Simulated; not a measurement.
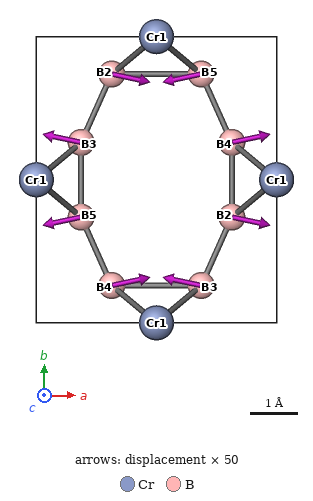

This is a relaxation of crystalline CrB4 (a generated structure, set up in Cmmm) (coarse preliminary run). The starting structure is drawn; purple arrows show the displacements (the part carried along by the change of the cell is left out), magnified 50 times.

Style: ball-and-stick. Shown: the conventional cell (2 times the calculation's cell), along the c axis. Lengths and directions refer to the drawn axes.

Level of theory: DFT PBE, scalar-relativistic, plane waves, PAW. (plane-wave cutoff 420 eV; k-point mesh 4 × 4 × 6; occupations gaussian; smearing width 0.1 eV; collinear spin; cell and atoms relaxed; force threshold 0.04 eV/Å; at most 70 steps)

What did the optimiser do to the structure, and how much energy did it gain?

After 2 accepted moves (3 points after the start) the energy has fallen by 0.6 meV per atom. Largest force component: 0.11 eV/Å at the start, 0.018 eV/Å at the end. The pressure goes from −0.09 to −0.04 GPa. At 1 point the geometry stayed and the basis and grid were re-selected for the new cell (energy shift of less than 0.05 meV per atom at most each time). The largest moves relative to the cell, 0.017 Å, are those of B2, B3, B4 and B5. B4 goes roughly along [3 1 0]. Cr stays in place. The drawn cell changes as follows: a 5.218 → 5.243 Å (+0.5 %), b 6.216 → 6.204 Å (−0.2 %), c 3.633 → 3.637 Å (+0.1 %); the volume changes by +0.4 %. Some distances before and after: B2–B5 1.944 → 1.920 Å, B2–B3 1.628 → 1.634 Å. The space group stays Cmmm (No. 65).

Limits of the set-up: the k-point mesh is coarse for a cell with partly filled bands.

Cost: the PBE cell relaxation behind this (5 atoms in its input) took 7.4 s on one thread of AMD EPYC 9R45 (Zen 5), with a peak memory of 0.43 GiB. The command was `dft run input.yaml --threads 1 --pin off --max-ram 2560MiB --backend cpu --events-out ev --progress --plain --runs-dir out`. The host was shared with other jobs. The program was a development build.
